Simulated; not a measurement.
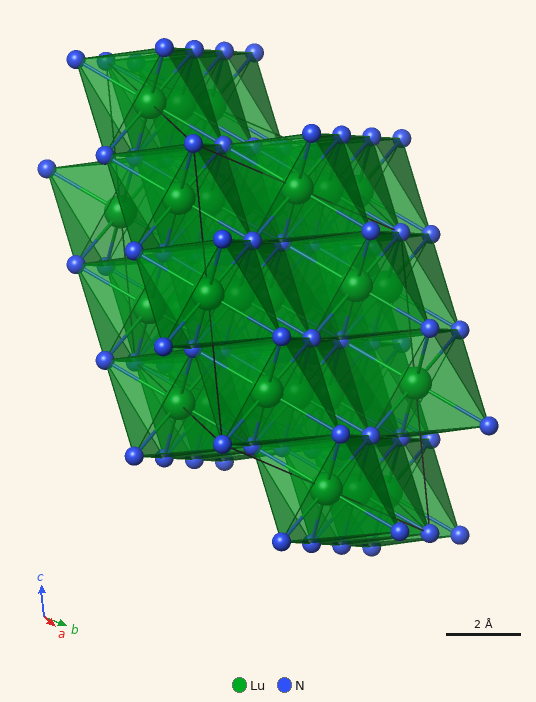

The structure as given in the input (polyhedral view of the cell of the calculation, seen slightly off an axis; polyhedra are completed across the faces of the cell). An atom can appear more than once, as a periodic image.

# LuN (charge +1): single-point calculation (part 1 of 2)

System: LuN (defect cell, 32 atoms in the cell, total charge +1).
Method: DFT PBE+U, scalar-relativistic, plane waves, PAW, Ueff = 7 eV on N p, spin-polarised.

It belongs to a series of runs on one base structure; here: charge +1, started evenly, atoms held.

## Input
```yaml
crystal:
  lattice:
    - [4.7804385885, -4.7804385885, -4.7804385885]
    - [-4.7804385885, -4.7804385885, 4.7804385885]
    - [-4.7804385885, 4.7804385885, -4.7804385885]
  atoms:
    - { symbol: Lu, position: [0.25, 0.5, 0.75] }
    - { symbol: Lu, position: [0.25, 0.75, 0.5] }
    - { symbol: Lu, position: [0.25, 1.0, 0.25] }
    - { symbol: Lu, position: [1.0, 0.5, 1.0] }
    - { symbol: Lu, position: [0.25, 0.25, 1.0] }
    - { symbol: Lu, position: [1.0, 0.75, 0.75] }
    - { symbol: Lu, position: [1.0, 1.0, 0.5] }
    - { symbol: Lu, position: [0.75, 0.5, 0.25] }
    - { symbol: Lu, position: [1.0, 0.25, 0.25] }
    - { symbol: Lu, position: [0.75, 0.75, 1.0] }
    - { symbol: Lu, position: [0.75, 1.0, 0.75] }
    - { symbol: Lu, position: [0.5, 0.5, 0.5] }
    - { symbol: Lu, position: [0.75, 0.25, 0.5] }
    - { symbol: Lu, position: [0.5, 0.75, 0.25] }
    - { symbol: Lu, position: [0.5, 1.0, 1.0] }
    - { symbol: Lu, position: [0.5, 0.25, 0.75] }
    - { symbol: "N", position: [0.25, 0.75, 0.0], spin: 0.062 }
    - { symbol: "N", position: [0.25, 1.0, 0.75], spin: 0.062 }
    - { symbol: "N", position: [0.25, 0.25, 0.5], spin: 0.062 }
    - { symbol: "N", position: [0.0, 0.75, 0.25], spin: 0.062 }
    - { symbol: "N", position: [0.25, 0.5, 0.25], spin: 0.062 }
    - { symbol: "N", position: [1.0, 1.0, 1.0], spin: 0.062 }
    - { symbol: "N", position: [0.0, 0.25, 0.75], spin: 0.062 }
    - { symbol: "N", position: [0.75, 0.75, 0.5], spin: 0.062 }
    - { symbol: "N", position: [0.0, 0.5, 0.5], spin: 0.062 }
    - { symbol: "N", position: [0.75, 1.0, 0.25], spin: 0.062 }
    - { symbol: "N", position: [0.75, 0.25, 0.0], spin: 0.062 }
    - { symbol: "N", position: [0.5, 0.75, 0.75], spin: 0.062 }
    - { symbol: "N", position: [0.75, 0.5, 0.75], spin: 0.062 }
    - { symbol: "N", position: [0.5, 1.0, 0.5], spin: 0.062 }
    - { symbol: "N", position: [0.5, 0.25, 0.25], spin: 0.062 }
    - { symbol: "N", position: [0.5, 0.5, 0.0], spin: 0.062 }
total_charge: 1
basis:
  ecutwfc: 420
  xc_grid: 2
kpoints:
  mp_grid: { grid: [2, 2, 2], shift: [0.0, 0.0, 0.0] }
hamiltonian:
  xc: pbe
  hubbard: { sites: [{ species: "N", l: p, u_eff: 7.0 }] }
scf:
  occupations: { method: gaussian, width: 0.02 }
  lower_state_search: "off"
output:
  forces: true
  stress: false
  eigenvalues: true
  populations: true
  write_density: true
  write_potential: true
  elf: true
  volumetric_format: npy
magnetization:
  spin_polarized: true
```

Launch command:
```bash
dft run input.yaml --threads 8 --pin off --max-ram 14336MiB --backend cpu --events-out ev --progress --plain --runs-dir out
```

## What the program printed
```
Lu: projections on atomic orbitals take those of the free atom [Kr 4d10] 4f14 5s2 5p6 5d1 6s2, of charge +0.00 (hamiltonian.pseudopotentials.projection_atoms); the dataset's partial waves leave at most 5.1e-5 of an orbital's norm unspanned inside its sphere
N: projections on atomic orbitals take those of the free atom [He] 2s2 2p3, of charge +0.00 (hamiltonian.pseudopotentials.projection_atoms); the dataset's partial waves leave at most 9.3e-9 of an orbital's norm unspanned inside its sphere
Engine: dft, x86_64-unknown-linux-gnu
Pseudopotentials: kind: paw
Pseudopotential: Lu, paw, valence charge 25, recommended cutoff 420 eV (normal), Lu.paw
Pseudopotential: N, paw, valence charge 5, recommended cutoff 420 eV (normal), N.paw
Functional definition: PBE
  parameter kappa = 0.804
  parameter beta = 0.06672455060314922
  exchange = pbe_x(kappa = kappa, mu = beta*pi^2/3)
  correlation = pbe_c(beta = beta)
Crystal: 32 atoms, lattice volume = 436.982 Å³
Basis set: ecut = 420 eV, 8583 PW (Γ), exchange–correlation on 120×120×120 points (8 copies of the dense FFT grid, shifted against one another)
Bands: 288, of which v1, the nominal top of the filled ones, is band 240 counted from 1 (239 counted from 0)
Symmetry: 768 space group operations
Space group: Fm-3m (ITA 225), of the structure as read, at distance tolerance 7.6e-5 Å
Magnetic group: BNS 225.116 (UNI 1618), of the structure as read, at distance tolerance 7.6e-5 Å
k-points: 3 of 8
Non-local potential: Lu, projectors of the file, l = 0: 3, l = 1: 2, l = 2: 2, l = 3: 3
Non-local potential: N, projectors of the file, l = 0: 2, l = 1: 2, l = 2: 1
PAW form: soft (Blöchl's): semilocal exchange-correlation on the pseudo side does not see the compensation charge
PAW one-centre angular grid: Lu, 590 points (default); XC on 64 Gauss nodes
PAW one-centre angular grid: N, 110 points (default); XC on 64 Gauss nodes
Initial density: superposition of atomic densities (chi_scale 0.1, normalization cell, long waves kept (reshape's long-wave potential 0.00 eV rms))
Starting moments: Σ|m| = 0.992 μB on 16 of 32 sites
Initial wavefunctions: pseudopotential atomic-orbital guess
Functional: x = pbe(κ = 0.804, μ = 0.2195149727645171), c = pbe(β = 0.06672455060314922)
iter 1 solved again at ethr=2.26e-3 eV; its pass at ethr=3.10e-3 eV (dr2=1.08e1 eV) is discarded
SCF iter   1: F=—  HF=-241853.512167 eV  |F-HF|=—  |Δ(HF+E_count)|=         —  Δρ=2.73e-2 (↑2.71e-2 ↓2.73e-2)  dr2=1.08e1  dr2_m=3.67e-3  M=0.250 μB ∫|m|=0.934 μB  β_m=0.30  ethr=2.26e-3  ⟨swp⟩=2.3  Hψ=10316  notcnv=0
preconditioner: auto → Resta (q_TF=auto, 2.770 Å⁻¹)  ε∞=8.0  [insulator: Δε(μ)=0.426 eV  Ē_g=14.199 eV  σ=0.020 eV  W_gap=0.70  n_scr=140 (ndim 8)  ℏωp=37.6 eV  f_vac=0.000  D(μ)=22.47/eV (n_scr^D=200)  ε∞_Penn≈8.0]
spin=Collinear: Resta preconditioning applied to the charge; magnetization (m = ρ↑ − ρ↓) channel mixes plain (no charge-response kernel on spin).
SCF iter   2: F=—  HF=-241859.739715 eV  |F-HF|=—  |Δ(HF+E_count)|=    6.23e0  Δρ=2.17e-2 (↑2.14e-2 ↓2.17e-2)  dr2=7.76e0  dr2_m=2.35e-3  M=0.250 μB ∫|m|=0.843 μB  β_m=0.30  ethr=2.26e-3  ⟨swp⟩=3.7  Hψ=3232  notcnv=0
SCF iter   3: F=—  HF=-241862.483022 eV  |F-HF|=—  |Δ(HF+E_count)|=    2.74e0  Δρ=1.22e-2 (↑1.22e-2 ↓1.15e-2)  dr2=1.68e0  dr2_m=1.46e-3  M=0.250 μB ∫|m|=0.819 μB  β_m=0.30  ethr=1.62e-3  ⟨swp⟩=2.7  Hψ=3096  notcnv=0  defer=258
SCF iter   4: F=—  HF=-241863.820225 eV  |F-HF|=—  |Δ(HF+E_count)|=    1.34e0  Δρ=6.42e-3 (↑6.42e-3 ↓6.01e-3)  dr2=3.34e-1  dr2_m=1.07e-3  M=0.250 μB ∫|m|=0.769 μB  β_m=0.30  ethr=3.51e-4  ⟨swp⟩=2.7  Hψ=2610  notcnv=0  defer=258
SCF iter   5: F=—  HF=-241865.016517 eV  |F-HF|=—  |Δ(HF+E_count)|=    1.20e0  Δρ=4.90e-3 (↑4.13e-3 ↓4.90e-3)  dr2=4.04e-1  dr2_m=8.35e-4  M=0.250 μB ∫|m|=0.721 μB  β_m=0.30  ethr=6.98e-5  ⟨swp⟩=3.0  Hψ=4922  notcnv=0  defer=258
SCF iter   6: F=—  HF=-241865.664787 eV  |F-HF|=—  |Δ(HF+E_count)|=   6.48e-1  Δρ=4.91e-3 (↑4.18e-3 ↓4.91e-3)  dr2=4.48e-1  dr2_m=6.35e-4  M=0.250 μB ∫|m|=0.687 μB  β_m=0.30  ethr=6.98e-5  ⟨swp⟩=3.0  Hψ=2484  notcnv=0  defer=258
SCF iter   7: F=—  HF=-241865.938361 eV  |F-HF|=—  |Δ(HF+E_count)|=   2.74e-1  Δρ=2.95e-3 (↑2.31e-3 ↓2.95e-3)  dr2=1.63e-1  dr2_m=4.61e-4  M=0.250 μB ∫|m|=0.658 μB  β_m=0.30  ethr=6.98e-5  ⟨swp⟩=2.7  Hψ=2570  notcnv=0  defer=258
SCF iter   8: F=—  HF=-241866.103275 eV  |F-HF|=—  |Δ(HF+E_count)|=   1.65e-1  Δρ=2.99e-3 (↑2.41e-3 ↓2.99e-3)  dr2=1.68e-1  dr2_m=3.55e-4  M=0.250 μB ∫|m|=0.631 μB  β_m=0.30  ethr=3.40e-5  ⟨swp⟩=1.8  Hψ=2190  notcnv=0  defer=258
SCF iter   9: F=—  HF=-241866.180996 eV  |F-HF|=—  |Δ(HF+E_count)|=   7.77e-2  Δρ=2.93e-3 (↑2.93e-3 ↓2.50e-3)  dr2=1.42e-1  dr2_m=2.22e-4  M=0.250 μB ∫|m|=0.617 μB  β_m=0.30  ethr=3.40e-5  ⟨swp⟩=3.0  Hψ=3116  notcnv=0  defer=258
SCF iter  10: F=—  HF=-241866.174834 eV  |F-HF|=—  |Δ(HF+E_count)|=   6.16e-3  Δρ=3.17e-4 (↑2.44e-4 ↓3.17e-4)  dr2=1.91e-4  dr2_m=1.87e-4  M=0.250 μB ∫|m|=0.597 μB  β_m=0.30  ethr=2.97e-5  ⟨swp⟩=2.7  Hψ=3371  notcnv=0  defer=258
Mixer restart at iter 10: flushing history
spin-set hold released at iteration 10 (site moments contracting): the magnetisation degrees of freedom join the quasi-Newton model from the next iteration; the mixer history was flushed
SCF iter  11: F=—  HF=-241866.197132 eV  |F-HF|=—  |Δ(HF+E_count)|=   2.23e-2  Δρ=5.23e-4 (↑1.88e-4 ↓5.23e-4)  dr2=2.29e-3  dr2_m=1.48e-4  M=0.250 μB ∫|m|=0.581 μB  β_m=0.65  ethr=3.98e-8  ⟨swp⟩=3.8  Hψ=4543  notcnv=0  defer=258
SCF iter  12: F=—  HF=-241866.223169 eV  |F-HF|=—  |Δ(HF+E_count)|=   2.60e-2  Δρ=3.00e-4 (↑3.00e-4 ↓2.24e-4)  dr2=5.33e-4  dr2_m=3.73e-5  M=0.250 μB ∫|m|=0.521 μB  β_m=0.64  ethr=3.98e-8  ⟨swp⟩=3.2  Hψ=4089  notcnv=0  defer=258
SCF iter  13: F=—  HF=-241866.223236 eV  |F-HF|=—  |Δ(HF+E_count)|=   6.73e-5  Δρ=1.32e-4 (↑1.32e-4 ↓1.27e-4)  dr2=1.74e-4  dr2_m=2.23e-5  M=0.250 μB ∫|m|=0.509 μB  β_m=0.82  ethr=3.98e-8  ⟨swp⟩=2.2  Hψ=2583  notcnv=0  defer=258
SCF iter  14: F=—  HF=-241866.223319 eV  |F-HF|=—  |Δ(HF+E_count)|=   8.30e-5  Δρ=9.71e-5 (↑9.71e-5 ↓8.84e-5)  dr2=7.30e-5  dr2_m=5.86e-6  M=0.250 μB ∫|m|=0.489 μB  β_m=0.60  ethr=3.63e-8  ⟨swp⟩=3.2  Hψ=4092  notcnv=0  defer=258
SCF iter  15: F=—  HF=-241866.224394 eV  |F-HF|=—  |Δ(HF+E_count)|=   1.08e-3  Δρ=3.36e-5 (↑3.36e-5 ↓3.01e-5)  dr2=2.03e-6  dr2_m=3.27e-6  M=0.250 μB ∫|m|=0.483 μB  β_m=0.80  ethr=1.52e-8  ⟨swp⟩=3.0  Hψ=3719  notcnv=0  defer=258
SCF iter  16: F=—  HF=-241866.224403 eV  |F-HF|=—  |Δ(HF+E_count)|=   8.97e-6  Δρ=1.30e-5 (↑9.52e-6 ↓1.30e-5)  dr2=1.20e-7  dr2_m=4.69e-7  M=0.250 μB ∫|m|=0.473 μB  β_m=0.90  ethr=4.24e-10  ⟨swp⟩=3.0  Hψ=4241  notcnv=0  defer=258
SCF iter  17: F=—  HF=-241866.224404 eV  |F-HF|=—  |Δ(HF+E_count)|=   1.00e-6  Δρ=5.17e-6 (↑5.17e-6 ↓4.82e-6)  dr2=1.74e-8  dr2_m=9.39e-8  M=0.250 μB ∫|m|=0.469 μB  β_m=0.95  ethr=2.09e-11  ⟨swp⟩=20.8  Hψ=19838  notcnv=0
iter 18 did not close the SCF: its close was put off for a magnetic moment that had not settled (scf_convergence_deferred on its scf_iter line)
SCF iter  18: F=-241866.224404 eV  HF=-241866.224404 eV  |F-HF|=3.20e-10  |Δ(HF+E_count)|=   2.07e-7  Δρ=9.94e-7 (↑7.90e-7 ↓9.94e-7)  dr2=2.27e-9  dr2_m=2.05e-9  M=0.250 μB ∫|m|=0.467 μB  β_m=0.95  ethr=3.64e-12  ⟨swp⟩=10.2  Hψ=13311  notcnv=0
SCF iter  19: F=-241866.224404 eV  HF=-241866.224404 eV  |F-HF|=1.98e-9  |Δ(HF+E_count)|=   9.75e-9  Δρ=3.91e-7 (↑3.91e-7 ↓2.14e-7)  dr2=1.31e-9  dr2_m=1.11e-10  M=0.250 μB ∫|m|=0.467 μB  ethr=1.00e-12  ⟨swp⟩=6.5  Hψ=11927  notcnv=0
SCF 1 converged in 19 iterations: F = -241866.224404 eV  dr2 = 1.31e-9
  greatest PAW one-centre occupation: 0.998 electrons in one spin orbital (limit 2), on the Lu atom at site 15 (counted from 0), in its partial waves of l = 0
```

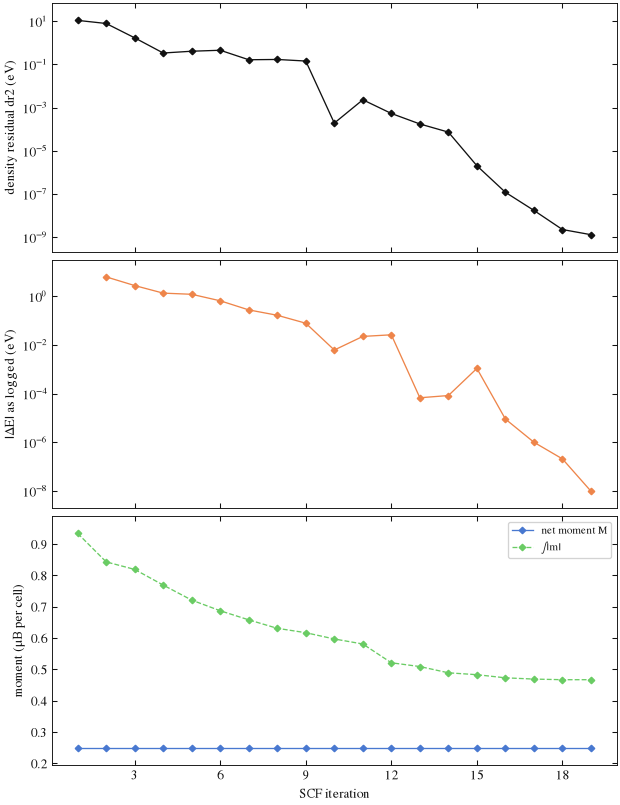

Convergence of the self-consistent field: density residual dr2, size of the energy change and magnetic moment against the SCF iteration. The residual comes down, with one marked jump up, by a factor of about 10, at step 11. The net moment stays at 0.2 μB per cell.

```
SCF converged after 19 iterations
Magnetization: 0.2500 μB (239.6250 up, 239.3750 down)
Absolute magnetization: 0.4812 μB (∫|ρ↑−ρ↓|, with the PAW one-centre terms)
Spin contamination: 0.0010 ħ² per cell (⟨S²⟩ above its minimum at these occupations)
Per-site moments (μB) at R_I (Å): [(-0.00021237973621244852, 0.9859654588781249), (-0.00021237973621261757, 0.9859654588781247), (-0.00021237973621244852, 0.9859654588781249), (-0.0002123797362125476, 0.9859654588781251), (-0.00021237973621262055, 0.9859654588781251), (-0.00021237973621245751, 0.9859654588781249), (-0.0002123797362125476, 0.9859654588781251), (-0.00021237973621244852, 0.9859654588781249), (-0.00021237973621245751, 0.9859654588781249), (-0.00021237973621261787, 0.9859654588781249), (-0.00021237973621244852, 0.9859654588781249), (-0.00021237973621254287, 0.9859654588781247), (-0.00021237973621261757, 0.9859654588781247), (-0.00021237973621245751, 0.9859654588781249), (-0.0002123797362125476, 0.9859654588781251), (-0.00021237973621245751, 0.9859654588781249), (0.020101571637654858, 0.9859654588781249), (0.02010157163765482, 0.9859654588781249), (0.020101571637654858, 0.9859654588781251), (0.020101571637654796, 0.9859654588781249), (0.020101571637654813, 0.9859654588781247), (0.020101571637654674, 0.9859654588781251), (0.020101571637654796, 0.9859654588781249), (0.020101571637654858, 0.9859654588781247), (0.020101571637654674, 0.9859654588781249), (0.02010157163765482, 0.9859654588781249), (0.020101571637654858, 0.9859654588781249), (0.020101571637654792, 0.9859654588781247), (0.020101571637654813, 0.9859654588781247), (0.020101571637654674, 0.9859654588781249), (0.020101571637654792, 0.9859654588781247), (0.020101571637654674, 0.9859654588781249)]
Free energy (F): -241866.224404 eV
Harris-Foulkes:  -241866.224404 eV  (|F-HF|=1.98e-9)
Internal energy: -241866.219104 eV  (E = F + TS)
E sigma→0 (E₀):  -241866.221754 eV
Entropy (-TS):   -0.005300 eV (-0.166 meV/atom)
Fermi energy:    15.094483 eV
--- Per-component energies (eV) ---
  E_band       = 2176.483494
  E_kinetic    = 8833.940257
  E_local      = -99180.299264  (includes V_loc(G=0)·N_el)
  E_nonlocal   = 9897.667152
  E_hartree    = 41377.939485
  E_xc         = -4483.635721
  E_vxc        = -5396.149430  (∫ρ·V_xc dr)
  E_hubbard    = 66.941368  (on-site DFT+U / exact-exchange correction)
  E_vhub       = -109.814638  (the Hubbard potential's part of the band-sum identity)
  E_paw        = -119999.030713  (= ΣΔE_a)
  E_vpaw       = 5375.259135  (= ΣTr[D̂ρ^β])
  E_aug_tail   = 0.002646  (compensation charges beyond the density's cutoff)
  E_ewald      = -78379.744314
  E_smearing   = -0.005300  (= −TS)
  E_closure    = -0.000000  (closes the sum)
  E_deformation_potential = 25.633697  (in the stress; not in F)
  Σ components = -241866.224404   (vs F -241866.224404, Δ=0.00e0)
--- Forces (eV/Å), atoms counted from 1 ---
  atom   1  Lu    -0.00000000    -0.00000000     0.00000000
  atom   2  Lu    -0.00000000    -0.00000000     0.00000000
  atom   3  Lu    -0.00000000    -0.00000000     0.00000000
  atom   4  Lu    -0.00000000    -0.00000000     0.00000000
  atom   5  Lu    -0.00000000    -0.00000000     0.00000000
  atom   6  Lu    -0.00000000    -0.00000000    -0.00000000
  atom   7  Lu    -0.00000000    -0.00000000    -0.00000000
  atom   8  Lu    -0.00000000    -0.00000000     0.00000000
  atom   9  Lu    -0.00000000    -0.00000000    -0.00000000
  atom  10  Lu    -0.00000000     0.00000000     0.00000000
  atom  11  Lu    -0.00000000     0.00000000    -0.00000000
  atom  12  Lu    -0.00000000    -0.00000000     0.00000000
  atom  13  Lu    -0.00000000    -0.00000000    -0.00000000
  atom  14  Lu    -0.00000000    -0.00000000    -0.00000000
  atom  15  Lu    -0.00000000     0.00000000    -0.00000000
  atom  16  Lu    -0.00000000    -0.00000000    -0.00000000
  atom  17  N      0.00000000     0.00000000    -0.00000000
  atom  18  N      0.00000000    -0.00000000    -0.00000000
  atom  19  N      0.00000000     0.00000000    -0.00000000
  atom  20  N      0.00000000     0.00000000     0.00000000
  atom  21  N      0.00000000     0.00000000    -0.00000000
  atom  22  N      0.00000000     0.00000000     0.00000000
  atom  23  N      0.00000000     0.00000000    -0.00000000
  atom  24  N      0.00000000     0.00000000     0.00000000
  atom  25  N      0.00000000     0.00000000    -0.00000000
  atom  26  N      0.00000000     0.00000000    -0.00000000
  atom  27  N      0.00000000     0.00000000     0.00000000
  atom  28  N      0.00000000     0.00000000     0.00000000
  atom  29  N      0.00000000    -0.00000000     0.00000000
  atom  30  N      0.00000000     0.00000000     0.00000000
  atom  31  N      0.00000000     0.00000000     0.00000000
  atom  32  N      0.00000000     0.00000000     0.00000000
  max |Σ_I F_I| component: 1.95e-27 eV/Å
--- Band table (eV; the first three rows and the last of 6) ---
```

Cost: the PBE+U single point behind this (32 atoms in its input) took 26 s on 8 threads of AMD EPYC 7R43 (Zen 3), with a peak memory of 3.2 GiB. The host was shared, and the program was a development build.
